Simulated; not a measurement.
# CdHg3O4: what a guessed cell relaxes into, part 3 of 4

Where does this trial cell of CdHg3O4 go when cell and atoms are let free?

DFT PBE, scalar-relativistic, plane waves, PAW. The steps go on from the part before.

## Step 4: Final relaxation

The end of the coarse run is made exact in the group found at a tolerance of 0.06 Å and reduced to its primitive cell.

The input, input.yaml:

```yaml
crystal:
  lattice:
    - [3.4541149692, 0.0, 0.0]
    - [0.0, 3.4541149692, 0.0]
    - [0.0, 0.0, 9.777100299]
  atoms:
    - { symbol: Cd, position: [0.0, 0.0, 0.0] }
    - { symbol: Hg, position: [0.5, 0.5, 0.2473526162] }
    - { symbol: Hg, position: [0.0, 0.0, 0.5] }
    - { symbol: Hg, position: [0.5, 0.5, 0.7526473838] }
    - { symbol: O, position: [0.0, 0.0, 0.2424250582] }
    - { symbol: O, position: [0.5, 0.5, 0.5] }
    - { symbol: O, position: [0.0, 0.0, 0.7575749418] }
    - { symbol: O, position: [0.5, 0.5, 0.0] }
basis:
  ecutwfc: 420
kpoints:
  mp_grid: { grid: [12, 12, 4] }
hamiltonian:
  xc: pbe
scf:
  occupations: { method: gaussian, width: 0.1 }
output:
  forces: true
  stress: true
  eigenvalues: true
relax:
  adjacent_minimum: "off"
  f_tol: 0.01
  max_steps: 80
  cell: { stress_tol: 0.05 }
```

Command:

```
$ dft run input.yaml --threads 1 --pin off --max-ram 2560MiB --backend cpu --events-out ev --progress --plain --runs-dir out
```

The log of the run:

```text
Warning: RAYON_NUM_THREADS=1 ignored (pool sized by the plan → 1); use --threads N
Engine: dft, aarch64-unknown-linux-gnu
Pseudopotentials: kind: paw
Pseudopotential: Cd, paw, valence charge 20, recommended cutoff 420 eV (normal), Cd.paw
Pseudopotential: Hg, paw, valence charge 20, recommended cutoff 420 eV (normal), Hg.paw
Pseudopotential: O, paw, valence charge 6, recommended cutoff 420 eV (normal), O.paw
Functional definition: PBE
  parameter kappa = 0.804
  parameter beta = 0.06672455060314922
  exchange = pbe_x(kappa = kappa, mu = beta*pi^2/3)
  correlation = pbe_c(beta = beta)
Crystal: 8 atoms, lattice volume = 116.650 Å³
Basis set: ecut = 420 eV, 2277 PW (Γ), exchange–correlation on 48×48×144 points (8 copies of the dense FFT grid, shifted against one another)
Bands: 63, of which v1, the nominal top of the filled ones, is band 52 counted from 1 (51 counted from 0)
Symmetry: 16 space group operations
Space group: P4/mmm (ITA 123), of the structure as read, at distance tolerance 4.9e-5 Å
k-points: 84 of 576
Non-local potential: Cd, projectors of the file, l = 0: 3, l = 1: 2, l = 2: 2, l = 3: 1
Non-local potential: Hg, projectors of the file, l = 0: 3, l = 1: 2, l = 2: 2, l = 3: 1
Non-local potential: O, projectors of the file, l = 0: 2, l = 1: 2, l = 2: 1
PAW form: soft (Blöchl's): semilocal exchange-correlation on the pseudo side does not see the compensation charge
PAW one-centre angular grid: Cd, 590 points (default); XC on 64 Gauss nodes
PAW one-centre angular grid: Hg, 590 points (default); XC on 64 Gauss nodes
PAW one-centre angular grid: O, 110 points (default); XC on 64 Gauss nodes
Initial density: superposition of atomic densities (neutral atoms: chi_scale 0, normalization atom), corrected by the library's trained network
Initial wavefunctions: pseudopotential atomic-orbital guess
Functional: x = pbe(κ = 0.804, μ = 0.2195149727645171), c = pbe(β = 0.06672455060314922)
SCF iter   1: F=—  HF=-51957.394424 eV  |F-HF|=—  |Δ(HF+E_count)|=         —  Δρ=2.51e-3  dr2=1.35e-2  ethr=1.77e-3  ⟨swp⟩=5.2  Hψ=17400  notcnv=0  defer=76
preconditioner: auto → Kerker (q_TF=auto, 2.677 Å⁻¹)  [metal: Δε(μ)=0.012 eV  Ē_g=12.228 eV  σ=0.100 eV  W_gap=0.07  n_scr=48 (ndim 8)  ℏωp=29.2 eV  f_vac=0.004  D(μ)=1.76/eV (n_scr^D=4)]
SCF iter   2: F=—  HF=-51957.396105 eV  |F-HF|=—  |Δ(HF+E_count)|=   1.68e-3  Δρ=1.29e-3  dr2=6.86e-3  ethr=1.29e-5  ⟨swp⟩=2.0  Hψ=6517  notcnv=0  defer=110
SCF iter   3: F=—  HF=-51957.395609 eV  |F-HF|=—  |Δ(HF+E_count)|=   4.96e-4  Δρ=3.83e-4  dr2=2.30e-3  ethr=6.59e-6  ⟨swp⟩=1.2  Hψ=4844  notcnv=0  defer=110
SCF iter   4: F=—  HF=-51957.395236 eV  |F-HF|=—  |Δ(HF+E_count)|=   3.73e-4  Δρ=2.64e-4  dr2=5.14e-4  ethr=2.21e-6  ⟨swp⟩=1.8  Hψ=5171  notcnv=0  defer=110
SCF iter   5: F=—  HF=-51957.395166 eV  |F-HF|=—  |Δ(HF+E_count)|=   7.09e-5  Δρ=1.07e-4  dr2=5.37e-5  ethr=4.95e-7  ⟨swp⟩=2.0  Hψ=5605  notcnv=0  defer=110
SCF iter   6: F=—  HF=-51957.394965 eV  |F-HF|=—  |Δ(HF+E_count)|=   2.01e-4  Δρ=4.04e-5  dr2=6.12e-6  ethr=5.16e-8  ⟨swp⟩=2.3  Hψ=6788  notcnv=0  defer=110
SCF iter   7: F=—  HF=-51957.394964 eV  |F-HF|=—  |Δ(HF+E_count)|=   5.39e-7  Δρ=1.94e-5  dr2=1.29e-6  ethr=5.88e-9  ⟨swp⟩=2.1  Hψ=7234  notcnv=0  defer=110
SCF iter   8: F=—  HF=-51957.394964 eV  |F-HF|=—  |Δ(HF+E_count)|=   1.88e-7  Δρ=9.27e-6  dr2=2.89e-7  ethr=1.24e-9  ⟨swp⟩=2.0  Hψ=7325  notcnv=0  defer=110
SCF iter   9: F=-51957.394964 eV  HF=-51957.394964 eV  |F-HF|=7.96e-9  |Δ(HF+E_count)|=   6.53e-8  Δρ=3.41e-6  dr2=1.58e-8  ethr=9.62e-11  ⟨swp⟩=8.9  Hψ=21798  notcnv=0
SCF 1 converged in 9 iterations: F = -51957.394964 eV  dr2 = 1.58e-8
relax step   1: F+E_penalty+E_count = -51957.39496380 eV  Δ(F+E_penalty+E_count) = +0.000e0 eV  max|allowed force component| = 2.809e-3 eV/Å  Δτ_max = 0.0000 Å  P = +0.019 GPa  Ω = 116.650 Å³  (9 SCF iters, dr2 threshold 1.00e-7 eV, accepted)
Crystal: 8 atoms, lattice volume = 116.685 Å³
Initial density: handed on by an earlier stage of this run
Initial wavefunctions: those handed on with the density
iter 1 solved again at ethr=8.11e-8 eV; its pass at ethr=3.10e-3 eV (dr2=8.43e-5 eV) is discarded
SCF iter   1: F=—  HF=-51957.395287 eV  |F-HF|=—  |Δ(HF+E_count)|=         —  Δρ=2.68e-4  dr2=4.10e-5  ethr=8.11e-8  ⟨swp⟩=2.2  Hψ=19771  notcnv=0
preconditioner: auto → Kerker (q_TF=auto, 2.676 Å⁻¹)  [metal: Δε(μ)=0.008 eV  Ē_g=12.222 eV  σ=0.100 eV  W_gap=0.04  n_scr=48 (ndim 8)  ℏωp=29.2 eV  f_vac=0.002  D(μ)=1.74/eV (n_scr^D=4)]
SCF iter   2: F=—  HF=-51957.395070 eV  |F-HF|=—  |Δ(HF+E_count)|=   2.18e-4  Δρ=1.29e-4  dr2=1.23e-5  ethr=3.95e-8  ⟨swp⟩=1.1  Hψ=5299  notcnv=0
SCF iter   3: F=—  HF=-51957.395066 eV  |F-HF|=—  |Δ(HF+E_count)|=   3.44e-6  Δρ=1.60e-5  dr2=5.17e-7  ethr=1.18e-8  ⟨swp⟩=1.5  Hψ=5721  notcnv=0
iter 4 did not close the SCF: its close was put off for the readings that it lacked (scf_convergence_deferred on its scf_iter line)
SCF iter   4: F=-51957.395066 eV  HF=-51957.395066 eV  |F-HF|=3.09e-8  |Δ(HF+E_count)|=   1.41e-7  Δρ=4.96e-6  dr2=6.12e-8  ethr=4.97e-10  ⟨swp⟩=2.4  Hψ=8073  notcnv=0
iter 5 did not close the SCF: its close was put off for the readings that it lacked (scf_convergence_deferred on its scf_iter line)
SCF iter   5: F=-51957.395066 eV  HF=-51957.395066 eV  |F-HF|=3.17e-9  |Δ(HF+E_count)|=   4.31e-9  Δρ=1.79e-6  dr2=7.31e-9  ethr=5.88e-11  ⟨swp⟩=2.4  Hψ=8284  notcnv=0
SCF iter   6: F=-51957.395066 eV  HF=-51957.395066 eV  |F-HF|=9.17e-10  |Δ(HF+E_count)|=  2.76e-10  Δρ=6.41e-7  dr2=1.38e-9  ethr=7.03e-12  ⟨swp⟩=1.3  Hψ=14466  notcnv=0
SCF 2 converged in 6 iterations: F = -51957.395066 eV  dr2 = 1.38e-9
relax step   2: F+E_penalty+E_count = -51957.39506596 eV  Δ(F+E_penalty+E_count) = -1.022e-4 eV  max|allowed force component| = 2.469e-3 eV/Å  Δτ_max = 0.0011 Å  P = -0.016 GPa  Ω = 116.685 Å³  energy of the carried Pulay correction = -9.977e-5 eV  (6 SCF iters, dr2 threshold 1.23e-7 eV, accepted)
Crystal: 8 atoms, lattice volume = 116.057 Å³
Basis set: ecut = 420 eV, 2285 PW (Γ), exchange–correlation on 48×48×144 points (8 copies of the dense FFT grid, shifted against one another)
iter 1 solved again at ethr=1.21e-5 eV; its pass at ethr=3.10e-3 eV (dr2=1.25e-2 eV) is discarded
SCF iter   1: F=—  HF=-51957.398498 eV  |F-HF|=—  |Δ(HF+E_count)|=         —  Δρ=4.31e-3  dr2=1.26e-2  ethr=1.21e-5  ⟨swp⟩=1.8  Hψ=25154  notcnv=0
preconditioner: auto → Kerker (q_TF=auto, 2.679 Å⁻¹)  [metal: Δε(μ)=0.008 eV  Ē_g=12.273 eV  σ=0.100 eV  W_gap=0.05  n_scr=48 (ndim 8)  ℏωp=29.2 eV  f_vac=0.002  D(μ)=1.83/eV (n_scr^D=4)]
SCF iter   2: F=—  HF=-51957.396695 eV  |F-HF|=—  |Δ(HF+E_count)|=   1.80e-3  Δρ=2.05e-3  dr2=4.30e-3  ethr=1.21e-5  ⟨swp⟩=1.0  Hψ=5292  notcnv=0
SCF iter   3: F=—  HF=-51957.395879 eV  |F-HF|=—  |Δ(HF+E_count)|=   8.17e-4  Δρ=2.94e-4  dr2=5.91e-4  ethr=4.13e-6  ⟨swp⟩=1.0  Hψ=5296  notcnv=0
SCF iter   4: F=—  HF=-51957.395789 eV  |F-HF|=—  |Δ(HF+E_count)|=   9.00e-5  Δρ=1.23e-4  dr2=1.47e-4  ethr=5.68e-7  ⟨swp⟩=1.0  Hψ=5292  notcnv=0
SCF iter   5: F=—  HF=-51957.395762 eV  |F-HF|=—  |Δ(HF+E_count)|=   2.63e-5  Δρ=7.95e-5  dr2=3.69e-5  ethr=1.42e-7  ⟨swp⟩=1.0  Hψ=5295  notcnv=0
SCF iter   6: F=—  HF=-51957.395565 eV  |F-HF|=—  |Δ(HF+E_count)|=   1.97e-4  Δρ=4.30e-5  dr2=6.82e-6  ethr=3.55e-8  ⟨swp⟩=2.0  Hψ=8870  notcnv=0
SCF iter   7: F=—  HF=-51957.395564 eV  |F-HF|=—  |Δ(HF+E_count)|=   7.77e-7  Δρ=1.29e-5  dr2=5.45e-7  ethr=6.55e-9  ⟨swp⟩=2.1  Hψ=7909  notcnv=0
SCF iter   8: F=—  HF=-51957.395565 eV  |F-HF|=—  |Δ(HF+E_count)|=   4.44e-8  Δρ=4.42e-6  dr2=7.23e-8  ethr=5.24e-10  ⟨swp⟩=2.5  Hψ=8487  notcnv=0
SCF iter   9: F=-51957.395565 eV  HF=-51957.395565 eV  |F-HF|=8.30e-9  |Δ(HF+E_count)|=   5.49e-9  Δρ=1.87e-6  dr2=1.20e-8  ethr=6.46e-11  ⟨swp⟩=3.5  Hψ=14814  notcnv=0
the search or the solves at the SCF's close seem to have found levels that the self-consistency loop had missed (the run counts 2). By its estimate they hold under 1e-12 electrons; where the run keeps them, the occupations were computed again with them
SCF 3 converged in 9 iterations: F = -51957.395565 eV  dr2 = 1.20e-8
relax step   3: F+E_penalty+E_count = -51957.39556451 eV  Δ(F+E_penalty+E_count) = -4.985e-4 eV  max|allowed force component| = 1.932e-2 eV/Å  Δτ_max = 0.0104 Å  P = +0.727 GPa  Ω = 116.057 Å³  energy of the carried Pulay correction = +1.651e-3 eV  (9 SCF iters, dr2 threshold 6.72e-8 eV, rejected (line search))
[... 16 lines left out ...]
relax step   4: F+E_penalty+E_count = -51957.39499110 eV  Δ(F+E_penalty+E_count) = +7.486e-5 eV  max|allowed force component| = 1.369e-2 eV/Å  Δτ_max = 0.0030 Å  P = -0.219 GPa  Ω = 116.897 Å³  energy of the carried Pulay correction = -6.945e-4 eV  (11 SCF iters, accepted)
[... 11 lines left out ...]
relax step   5: F+E_penalty+E_count = -51957.39585112 eV  Δ(F+E_penalty+E_count) = -8.600e-4 eV  max|allowed force component| = 2.851e-2 eV/Å  Δτ_max = 0.0031 Å  P = +0.058 GPa  Ω = 116.639 Å³  energy of the carried Pulay correction = +2.216e-5 eV  (7 SCF iters, dr2 threshold 1.56e-7 eV, accepted)
[... 11 lines left out ...]
relax step   6: F+E_penalty+E_count = -51957.39582703 eV  Δ(F+E_penalty+E_count) = +2.409e-5 eV  max|allowed force component| = 3.998e-4 eV/Å  Δτ_max = 0.0035 Å  P = +0.004 GPa  Ω = 116.696 Å³  energy of the carried Pulay correction = -1.348e-4 eV  (6 SCF iters, dr2 threshold 5.08e-8 eV, accepted)
[... 10 lines left out ...]
relax step   7: F+E_penalty+E_count = -51957.39633277 eV  Δ(F+E_penalty+E_count) = -5.057e-4 eV  max|allowed force component| = 4.575e-4 eV/Å  Δτ_max = 0.0000 Å  P = +0.010 GPa  Ω = 116.696 Å³  stress off target by 6.73e-2 GPa  SCF on the basis re-selected at this cell (its energy is not comparable with the rows above)  (6 SCF iters)
[... 13 lines left out ...]
relax step   8: F+E_penalty+E_count = -51957.39628930 eV  Δ(F+E_penalty+E_count) = +4.347e-5 eV  max|allowed force component| = 1.452e-3 eV/Å  Δτ_max = 0.0011 Å  P = -0.014 GPa  Ω = 116.737 Å³  energy of the carried Pulay correction = -1.283e-4 eV  (8 SCF iters, dr2 threshold 1.13e-8 eV, accepted)
iter 1 solved again at ethr=1.06e-7 eV; its pass at ethr=3.10e-3 eV (dr2=1.11e-4 eV) is discarded
SCF iter   1: F=—  HF=-51957.396438 eV  |F-HF|=—  |Δ(HF+E_count)|=         —  Δρ=1.21e-4  dr2=3.98e-7  ethr=1.06e-7  ⟨swp⟩=3.0  Hψ=29500  notcnv=0
preconditioner: auto → Kerker (q_TF=auto, 2.676 Å⁻¹)  [metal: Δε(μ)=0.030 eV  Ē_g=12.230 eV  σ=0.100 eV  W_gap=0.16  n_scr=48 (ndim 8)  ℏωp=29.2 eV  f_vac=0.003  D(μ)=1.85/eV (n_scr^D=4)]
SCF iter   2: F=—  HF=-51957.396346 eV  |F-HF|=—  |Δ(HF+E_count)|=   9.13e-5  Δρ=6.13e-5  dr2=1.02e-7  ethr=3.83e-10  ⟨swp⟩=2.0  Hψ=9263  notcnv=0
SCF iter   3: F=—  HF=-51957.396385 eV  |F-HF|=—  |Δ(HF+E_count)|=   3.88e-5  Δρ=3.83e-6  dr2=2.95e-9  ethr=9.78e-11  ⟨swp⟩=2.5  Hψ=7499  notcnv=0
SCF iter   4: F=—  HF=-51957.396385 eV  |F-HF|=—  |Δ(HF+E_count)|=   1.24e-7  Δρ=7.18e-7  dr2=1.09e-9  ethr=2.84e-12  ⟨swp⟩=1.0  Hψ=5292  notcnv=0
SCF iter   5: F=—  HF=-51957.396385 eV  |F-HF|=—  |Δ(HF+E_count)|=  2.40e-10  Δρ=2.28e-7  dr2=2.63e-10  ethr=1.05e-12  ⟨swp⟩=2.1  Hψ=7336  notcnv=0
SCF iter   6: F=-51957.396385 eV  HF=-51957.396385 eV  |F-HF|=2.18e-11  |Δ(HF+E_count)|=  9.46e-11  Δρ=3.30e-7  dr2=7.91e-11  ethr=1.00e-12  ⟨swp⟩=4.2  Hψ=15086  notcnv=0
SCF 9 converged in 6 iterations: F = -51957.396385 eV  dr2 = 7.91e-11
relax step   9: F+E_penalty+E_count = -51957.39638529 eV  Δ(F+E_penalty+E_count) = -9.599e-5 eV  max|allowed force component| = 1.442e-3 eV/Å  Δτ_max = 0.0000 Å  P = -0.013 GPa  Ω = 116.737 Å³  stress off target by 2.36e-2 GPa  SCF on the basis re-selected at this cell (its energy is not comparable with the rows above)  (6 SCF iters)
basis re-selected at this cell: Δ(F+E_penalty+E_count) = -9.599e-5 eV, ΔP = +0.001 GPa vs the last step (what re-selecting the basis moved, of the pressure what is left beyond the Pulay correction that the steps carried, after the strain that the cell walked since its last selection, with what the two solves' SCF thresholds leave and, on support functions, any second-order correction that the steps lacked; it is no measure of the basis error at this ecutwfc). This SCF's stress stands 2.36e-2 GPa from its target on what of the cell is left free (relax.cell.stress_tol is 5.00e-2 GPa) and its largest allowed force component is 1.44e-3 eV/Å (relax.f_tol is 1.00e-2 eV/Å): within both
SCF converged after 6 iterations
Free energy (F): -51957.396385 eV
Harris-Foulkes:  -51957.396385 eV  (|F-HF|=2.18e-11)
Internal energy: -51957.387136 eV  (E = F + TS)
E sigma→0 (E₀):  -51957.391761 eV
Entropy (-TS):   -0.009249 eV (-1.156 meV/atom)
Fermi energy:    12.381189 eV
--- Per-component energies (eV) ---
  E_band       = -1502.434566
  E_kinetic    = 3000.518476
  E_local      = -11276.421673  (includes V_loc(G=0)·N_el)
  E_nonlocal   = 454.796349
  E_hartree    = 4849.522476
  E_xc         = -1126.076570
  E_vxc        = -1375.905778  (∫ρ·V_xc dr)
  E_paw        = -34548.660177  (= ΣΔE_a)
  E_vpaw       = -2004.478370  (= ΣTr[D̂ρ^β])
  E_aug_tail   = 0.011726  (compensation charges beyond the density's cutoff)
  E_ewald      = -13311.077744
  E_smearing   = -0.009249  (= −TS)
  E_closure    = 0.000000  (closes the sum)
  Σ components = -51957.396385   (vs F -51957.396385, Δ=0.00e0)
--- Forces (eV/Å), atoms counted from 1 ---
  atom   1  Cd     0.00000000     0.00000000     0.00000000
  atom   2  Hg     0.00000000    -0.00000000    -0.00144182
  atom   3  Hg     0.00000000     0.00000000     0.00000000
  atom   4  Hg     0.00000000     0.00000000     0.00144182
  atom   5  O     -0.00000000     0.00000000    -0.00046019
  atom   6  O      0.00000000     0.00000000     0.00000000
  atom   7  O      0.00000000    -0.00000000     0.00046019
  atom   8  O     -0.00000000     0.00000000     0.00000000
  max |Σ_I F_I| component: 1.08e-19 eV/Å
--- Stress (GPa, compression-positive) ---
       -0.023606       0.000000      -0.000000
        0.000000      -0.023606      -0.000000
       -0.000000      -0.000000       0.007907
  P = ⅓ Tr σ = -0.0131 GPa (-0.131 kbar)
--- Band table (eV; the first three rows and the last of 84) ---
  k-point 0: bands = ["-100.9321", "-100.8493", "-100.8493", "-88.4061", "-49.4978", "-49.4946", "-49.4946", "-49.4394", "-49.4394", "-49.4380", "-49.3551", "-49.3551", "-49.3551", "-49.3551", "-49.3543", "-49.3539", "-5.1149", "-4.8027", "-4.7870", "-4.4137", "5.2198", "5.3843", "5.6038", "5.6038", "5.7565", "6.1683", "6.2649", "6.4824", "6.6403", "6.8474", "6.9137", "6.9137", "7.1072", "7.1072", "7.2118", "7.3648", "7.4390", "7.5116", "7.5116", "7.5705", "8.1264", "9.0233", "9.1260", "9.8045", "9.8045", "10.2443", "10.3357", "10.3357", "10.3778", "10.3778", "10.6710", "10.7617", "10.7617", "13.3661", "14.2935", "15.0148", "19.5233", "21.4490", "21.5596", "23.5859", "24.2656", "24.2656", "24.5768"]
  k-point 1: bands = ["-100.9321", "-100.8493", "-100.8493", "-88.4061", "-49.4978", "-49.4946", "-49.4946", "-49.4394", "-49.4394", "-49.4380", "-49.3551", "-49.3551", "-49.3551", "-49.3551", "-49.3542", "-49.3540", "-5.0936", "-4.8817", "-4.7313", "-4.4121", "5.2200", "5.4279", "5.6037", "5.6037", "5.7566", "6.2603", "6.3000", "6.4927", "6.6345", "6.7792", "6.8942", "6.8942", "7.1595", "7.1595", "7.1811", "7.2108", "7.3679", "7.4369", "7.4712", "7.4712", "8.4398", "8.9998", "9.1319", "9.7836", "9.8638", "9.8638", "10.2284", "10.2284", "10.4273", "10.4273", "10.7673", "10.7673", "11.4144", "13.2432", "13.9940", "15.1378", "19.4671", "20.3590", "23.2965", "23.5861", "24.2648", "24.2648", "24.5141"]
  k-point 2: bands = ["-100.9321", "-100.8493", "-100.8493", "-88.4061", "-49.4978", "-49.4946", "-49.4946", "-49.4394", "-49.4394", "-49.4380", "-49.3551", "-49.3551", "-49.3551", "-49.3551", "-49.3541", "-49.3541", "-5.0622", "-4.9374", "-4.7091", "-4.4105", "5.2201", "5.4770", "5.6035", "5.6035", "5.7566", "6.2559", "6.5036", "6.6154", "6.6278", "6.7060", "6.7185", "6.8794", "6.8794", "7.2098", "7.2217", "7.2217", "7.3711", "7.4164", "7.4164", "7.4347", "8.6703", "8.9465", "9.1523", "9.5460", "9.9600", "9.9600", "10.1151", "10.1151", "10.4460", "10.4460", "10.7723", "10.7723", "12.3632", "12.5256", "13.9499", "15.1505", "19.3870", "20.0250", "23.5863", "24.2638", "24.2638", "24.4735", "24.5576"]
  k-point 83: bands = ["-100.9319", "-100.8491", "-100.8491", "-88.4058", "-49.4993", "-49.4993", "-49.4970", "-49.4465", "-49.4465", "-49.4368", "-49.3621", "-49.3621", "-49.3621", "-49.3621", "-49.3532", "-49.3532", "-4.6581", "-4.5533", "-4.5372", "-4.2493", "5.3149", "5.3149", "5.5679", "5.9514", "6.0692", "6.3151", "6.3151", "6.8240", "6.8240", "6.8713", "6.9299", "6.9655", "7.0401", "7.0401", "7.6313", "7.6862", "7.7209", "7.7210", "7.7630", "7.7784", "8.5528", "8.5528", "8.8093", "8.8093", "9.5355", "9.5355", "9.8565", "9.8565", "10.0454", "10.0729", "10.0816", "10.2454", "14.0332", "14.3112", "14.4449", "16.3966", "19.6995", "19.6995", "20.0857", "20.0857", "21.8078", "21.8078", "21.8651"]
--- Relaxed structure (7 steps of the walk, 6 accepted, 2 SCFs on fresh bases) ---
  F+E_penalty+E_count = -51957.39638529 eV   max|allowed force component| = 1.442e-3 eV/Å   (the final SCF, on the basis selected at the relaxed cell)
  cell:  # Å, volume = 116.7368 Å³
    - [3.4351830157995376, 8.441269149076939e-33, -3.9823683276242425e-33]
    - [7.896671139459073e-33, 3.4351830157995376, 1.2423642094407593e-33]
    - [-1.1477089497303177e-32, 3.516593857442858e-33, 9.892541163174396]
  atoms:
    - { symbol: Cd, position: [3.510875074712149e-35, 3.5392977238922728e-37, 5.631234199076464e-21] }
    - { symbol: Hg, position: [0.49999999999999994, 0.49999999999999994, 0.24681012663693228] }
    - { symbol: Hg, position: [-6.992671555115819e-35, 8.712117474195744e-37, 0.5] }
    - { symbol: Hg, position: [0.49999999999999994, 0.49999999999999994, 0.7531898733630678] }
    - { symbol: O, position: [2.8125482879194644e-35, -8.712117474196171e-37, 0.24181682600589258] }
    - { symbol: O, position: [0.49999999999999994, 0.49999999999999994, 0.5] }
    - { symbol: O, position: [-1.80486450254066e-35, -8.712117474196599e-37, 0.7581831739941074] }
    - { symbol: O, position: [0.49999999999999994, 0.49999999999999994, 5.631234199076464e-21] }
```

It took 5.2 min on 1 thread of Arm Neoverse V1, shared host; peak memory 0.68 GiB.

The steps of the relaxation:

| step | E - E(step 1) (eV/cell) | largest force component (eV/Å) | pressure (GPa) | volume (Å³) |
| --- | --- | --- | --- | --- |
| 1 | 0.0000 | 0.0028 | 0.02 | 116.65 |
| 2 | -0.0001 | 0.0025 | -0.02 | 116.69 |
| 3 | -0.0006 | 0.0193 | 0.73 | 116.06 |
| 4 | 0.0000 | 0.0137 | -0.22 | 116.90 |
| 5 | -0.0009 | 0.0285 | 0.06 | 116.64 |
| 6 | -0.0009 | 0.0004 | 0.00 | 116.70 |
| 7 | -0.0014 | 0.0005 | 0.01 | 116.70 |
| 8 | -0.0013 | 0.0015 | -0.01 | 116.74 |
| 9 | -0.0014 | 0.0014 | -0.01 | 116.74 |

Step 1 is the start. Steps 7, 9 each repeat the geometry before them on a plane-wave basis chosen anew, so the energy can jump there without any move. Step 3 was tried and not accepted.

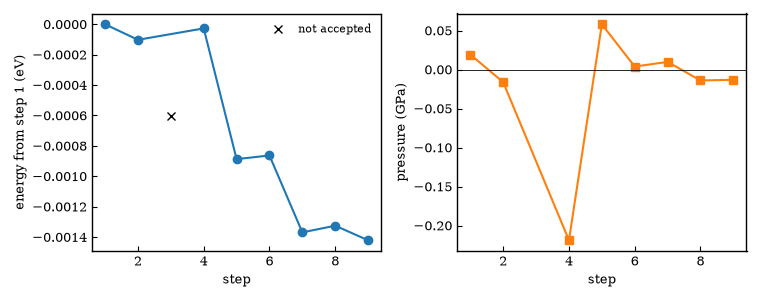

Energy and pressure along the relaxation.

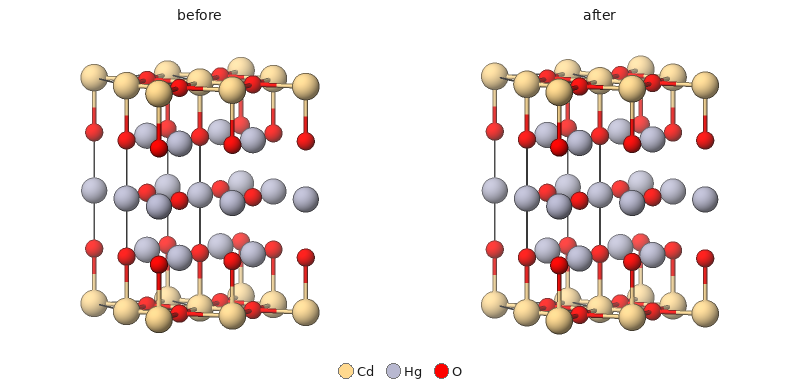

Before and after, at one scale.

|  | before | after | change |
| --- | --- | --- | --- |
| a (Å) | 3.454 | 3.435 | -0.5 % |
| b (Å) | 3.454 | 3.435 | -0.5 % |
| c (Å) | 9.777 | 9.893 | +1.2 % |
| volume (Å³/atom) | 14.58 | 14.59 | +0.1 % |
| shortest distance (Å) | 2.370 | 2.392 | +0.9 % |
| space group (0.01 Å) | P4/mmm | P4/mmm | same |

The run keeps the 16 symmetry operations of the start, so it could not have lowered the symmetry.

[end of part 3 of 4]
